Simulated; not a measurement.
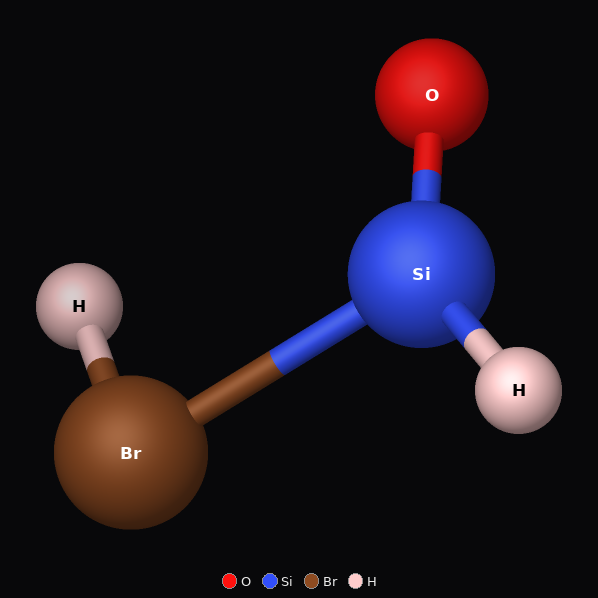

Charge +1, singlet. The geometry was computed by an optimisation with PBE0-D4/def2-TZVP. No frequency run is at hand to confirm it as a minimum. Properties computed with RKS PBE0-D4/def2-TZVPP.

What does the calculation give?

The species is BrH₂OSi⁺.
- HOMO energy (Kohn–Sham orbital): −14.62 eV
- LUMO energy (Kohn–Sham orbital): −7.88 eV
- HOMO–LUMO gap: 6.74 eV

The PBE0-D4/def2-TZVPP run behind this (5 atoms in its input) took 1.7 s (wall time) on 2 threads of Arm Neoverse V2. The host was shared, and the program was a development build.
